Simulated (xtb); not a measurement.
## Run report: C$_{2}$H$_{7}$AlBF (charge +1), geometry relaxation (part 1 of 4)

- system: C$_{2}$H$_{7}$AlBF, charge +1, multiplicity 2
- method: GFN0-xTB (xtb 6.7.1)

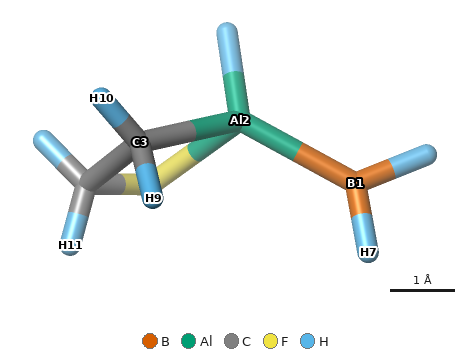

The starting structure (stick view, seen at a tilt; atoms are numbered from 1 in the order of the input). Sticks mark near contacts.

Key numbers

```json
{"quantity": "outcome", "value": "converged"}
{"quantity": "electrons treated", "value": "27"}
{"quantity": "total energy", "value": "−12.908411 hartree"}
{"quantity": "dispersion energy", "value": "−0.002193 hartree"}
{"quantity": "basis functions", "value": "40"}
{"quantity": "hardware", "value": "1 thread of AMD EPYC (Zen 5), 16 GiB of memory available, shared host"}
{"quantity": "peak memory", "value": "0.07 GiB"}
```

The input (mol.json)
```
{"schema_name": "qcschema_molecule", "schema_version": 2, "symbols": ["B", "Al", "C", "C", "F", "H", "H", "H", "H", "H", "H", "H"], "geometry": [-4.51225403, 1.55206041, 0.62766686, -1.28905022, -0.64360481, 1.10159695, 2.31821585, 0.50278242, 0.99086278, 2.73227564, -0.91839556, -1.80404027, 0.2681408, -1.64361386, -2.27754139, -6.62194805, 1.25316054, 1.58673311, -4.56672727, 3.62578728, -0.33900364, -1.41697523, -3.44402019, 2.18560432, 2.4628177, 2.68845667, 0.61951081, 3.65785593, -0.22191621, 2.03560164, 3.17843619, 0.21537209, -3.24706349, 3.69868913, -2.57034689, -1.51560193], "molecular_charge": 1, "molecular_multiplicity": 2}
```

File detailed.inp
```
$fix
   atoms: 6,9
$end
```

Launch command:
```bash
xtb mol.json --cma --norestart --opt -I detailed.inp --gfn 0 --parallel 1 | tee run.log
```

What the program printed
```
* xtb version 6.7.1
   ID    Z sym.   atoms
    1    5 B      1
    2   13 Al     2
    3    6 C      3, 4
    4    9 F      5
    5    1 H      6-12

           -------------------------------------------------
          |                Calculation Setup                |
           -------------------------------------------------

          program call               : xtb mol.json --cma --norestart --opt -I detailed.inp --gfn 0 --parallel 1
          coordinate file            : mol.json
          omp threads                :                     1

molecular fragmentation (1/2 indicates fragments):
111111121112
# atoms in fragment 1/2:    10     2
 fragment masses (1/2) :       85.85        2.02
CMA distance (Bohr)    :   3.043
constraining FC (au)   :  0.0500

           -------------------------------------------------
          |                 G F N 0 - x T B                 |
           -------------------------------------------------

      * Hamiltonian:
        H0-scaling (s, p, d)           2.000000    2.486800    2.270000
        zeta-weighting                 1.000000
      * Dispersion:
        s8                             2.850000
        a1                             0.800000
        a2                             4.600000
        s9                             0.000000
      * Repulsion:
        kExp                           1.500000
        rExp                           1.000000
      * Coulomb:
        alpha                          0.000000
        third order                    atomic
        anisotropic                    false
      * Polar bond correction:
        rad-shift                      0.053700
        strength                      -0.012900
        en-exp                         3.484700
        en-scale                       0.509700

          ...................................................
          :                      SETUP                      :
          :.................................................:
          :  # basis functions                  40          :
          :  # atomic orbitals                  39          :
          :  # shells                           25          :
          :  # electrons                        27          :
          :  electronic temp.          300.0000000     K    :
          :  accuracy                    1.0000000          :
          :  -> integral cutoff          0.2500000E+02      :
          :  -> integral neglect         0.1000000E-07      :
          ...................................................
  Checking positiv definite overlap ...  done.

         #    Occupation            Energy/Eh            Energy/eV
      -------------------------------------------------------------
         1        2.0000           -0.8380123             -22.8035
       ...           ...                  ...                  ...
         8        2.0000           -0.5052859             -13.7495
         9        2.0000           -0.4863257             -13.2336
        10        2.0000           -0.4760584             -12.9542
        11        2.0000           -0.4376960             -11.9103
        12        2.0000           -0.4325233             -11.7696
        13        2.0000           -0.4275271             -11.6336
        14        1.0000           -0.3879359             -10.5563 (HOMO)
        15                         -0.2957391              -8.0475 (LUMO)
        16                         -0.2083221              -5.6687
        17                         -0.1579622              -4.2984
        18                         -0.1497090              -4.0738
        19                         -0.1398471              -3.8054
       ...                                ...                  ...
        39                          1.6295486              44.3423
      -------------------------------------------------------------
                  HL-Gap            0.0921968 Eh            2.5088 eV
             Fermi-level            0.0000000 Eh            0.0000 eV

 EHT (total)                   0 d,  0 h,  0 min,  0.002 sec
 EHT setup                      ...        0 min,  0.000 sec (  2.374%)
 Coordination number            ...        0 min,  0.000 sec (  1.307%)
 EEQ model density              ...        0 min,  0.000 sec (  1.433%)
 D4 Dispersion                  ...        0 min,  0.000 sec (  5.802%)
 Integral evaluation            ...        0 min,  0.000 sec ( 28.753%)
 Cholesky factorization         ...        0 min,  0.000 sec (  1.319%)
 Zeroth order Hamiltonian       ...        0 min,  0.000 sec ( 12.897%)
 Gradient calculation           ...        0 min,  0.001 sec ( 40.729%)

         :::::::::::::::::::::::::::::::::::::::::::::::::::::
         ::                     SUMMARY                     ::
         :::::::::::::::::::::::::::::::::::::::::::::::::::::
         :: total energy             -12.846372029701 Eh    ::
         :: gradient norm              0.232811505258 Eh/a0 ::
         :: HOMO-LUMO gap              2.508802798418 eV    ::
         ::.................................................::
         :: H0 energy                -14.312102344502 Eh    ::
         :: repulsion energy           0.176601322192 Eh    ::
         :: electrostat energy         1.299880148126 Eh    ::
         :: -> Gsolv                   0.000000000000 Eh    ::
         ::    -> Gsasa                0.000000000000 Eh    ::
         ::    -> Gshift               0.000000000000 Eh    ::
         :: dispersion energy         -0.002209453310 Eh    ::
         :: short-range corr.         -0.008541702208 Eh    ::
         :: add. restraining           0.000000000000 Eh    ::
         :: total charge               1.000000000000 e     ::
         :::::::::::::::::::::::::::::::::::::::::::::::::::::

      -----------------------------------------------------------
     |                   =====================                   |
     |                        A N C O P T                        |
     |                   =====================                   |
     |               Approximate Normal Coordinate               |
     |                Rational Function Optimizer                |
      -----------------------------------------------------------
      -----------------------------------------------------------
     |                   =====================                   |
     |                        A N C O P T                        |
     |                   =====================                   |
     |               Approximate Normal Coordinate               |
     |                Rational Function Optimizer                |
      -----------------------------------------------------------

          ...................................................
          :                      SETUP                      :
          :.................................................:
          :   optimization level            normal          :
          :   max. optcycles                   200          :
          :   ANC micro-cycles                  20          :
          :   degrees of freedom                27          :
          :.................................................:
          :   RF solver                   davidson          :
          :   write xtbopt.log                true          :
          :   linear?                        false          :
          :   energy convergence         0.5000000E-05 Eh   :
          :   grad. convergence          0.1000000E-02 Eh/α :
          :   maxmium RF displ.          1.0000000          :
          :   Hlow (freq-cutoff)         0.1000000E-01      :
          :   Hmax (freq-cutoff)         5.0000000          :
          :   S6 in model hess.         20.0000000          :
          ...................................................

generating ANC from exact Hessian ...
Using Lindh-Hessian (1995)
 Shifting diagonal of input Hessian by    9.8702398113178699E-003
 Lowest  eigenvalues of input Hessian
    0.000000    0.000000    0.000000    0.000000    0.000000    0.000000
    0.010000    0.010747    0.011426    0.013225    0.015468    0.015626
    0.020699    0.023969    0.029133    0.037383    0.045537    0.056425
 Highest eigenvalues
    0.656067    0.786733    1.016564    1.336903    1.466789    1.505566

........................................................................
.............................. CYCLE    1 ..............................
........................................................................
     Diagonalization            ...        0 min,  0.000 sec
 * total energy  :   -12.8463720 Eh     change        0.0000000E+00 Eh
   gradient norm :     0.2272240 Eh/α   predicted     0.0000000E+00 (   0.00%)
   displ. norm   :     0.3879594 α      lambda       -0.5634393E-01
   maximum displ.:     0.1453095 α      in ANC's #1, #7, #12, ...

........................................................................
.............................. CYCLE    2 ..............................
........................................................................
     Diagonalization            ...        0 min,  0.000 sec
 * total energy  :   -12.8801448 Eh     change       -0.3377276E-01 Eh
   gradient norm :     0.0810307 Eh/α   predicted    -0.3241219E-01 (  -4.03%)
   displ. norm   :     0.3826497 α      lambda       -0.2004257E-01
   maximum displ.:     0.1706702 α      in ANC's #5, #7, #12, ...

........................................................................
.............................. CYCLE    3 ..............................
........................................................................
     Diagonalization            ...        0 min,  0.000 sec
 * total energy  :   -12.8924126 Eh     change       -0.1226783E-01 Eh
   gradient norm :     0.0459087 Eh/α   predicted    -0.1148861E-01 (  -6.35%)
   displ. norm   :     0.3519161 α      lambda       -0.1040407E-01
   maximum displ.:     0.1572019 α      in ANC's #5, #12, #19, ...

........................................................................
.............................. CYCLE    4 ..............................
........................................................................
     Diagonalization            ...        0 min,  0.000 sec
 * total energy  :   -12.8976423 Eh     change       -0.5229666E-02 Eh
   gradient norm :     0.0438129 Eh/α   predicted    -0.5846282E-02 (  11.79%)
   displ. norm   :     0.1483707 α      lambda       -0.2291127E-02
   maximum displ.:     0.0632358 α      in ANC's #8, #1, #5, ...

........................................................................
.............................. CYCLE    5 ..............................
........................................................................
     Diagonalization            ...        0 min,  0.000 sec
 * total energy  :   -12.8992196 Eh     change       -0.1577350E-02 Eh
   gradient norm :     0.0282486 Eh/α   predicted    -0.1170781E-02 ( -25.78%)
   displ. norm   :     0.2398248 α      lambda       -0.2560595E-02
   maximum displ.:     0.1320269 α      in ANC's #2, #5, #6, ...

........................................................................
.............................. CYCLE    6 ..............................
........................................................................
     Diagonalization            ...        0 min,  0.000 sec
 * total energy  :   -12.9005419 Eh     change       -0.1322273E-02 Eh
   gradient norm :     0.0132287 Eh/α   predicted    -0.1353935E-02 (   2.39%)
   displ. norm   :     0.1642222 α      lambda       -0.7802773E-03
   maximum displ.:     0.0977401 α      in ANC's #3, #2, #5, ...

........................................................................
.............................. CYCLE    7 ..............................
........................................................................
     Diagonalization            ...        0 min,  0.000 sec
 * total energy  :   -12.9010253 Eh     change       -0.4834412E-03 Eh
   gradient norm :     0.0168564 Eh/α   predicted    -0.4006591E-03 ( -17.12%)
   displ. norm   :     0.5024949 α      lambda       -0.2525446E-02
   maximum displ.:     0.2561280 α      in ANC's #3, #2, #5, ...

........................................................................
.............................. CYCLE    8 ..............................
........................................................................
     Diagonalization            ...        0 min,  0.000 sec
 * total energy  :   -12.9025182 Eh     change       -0.1492856E-02 Eh
   gradient norm :     0.0220048 Eh/α   predicted    -0.1581558E-02 (   5.94%)
   displ. norm   :     0.4189441 α      lambda       -0.2102937E-02
   maximum displ.:     0.2617109 α      in ANC's #3, #4, #2, ...
```

Cost: the xtb run behind this (12 atoms in its input) took 0.07 s of wall time on one thread of AMD EPYC 9R45 (Zen 5). The machine was shared with other jobs.
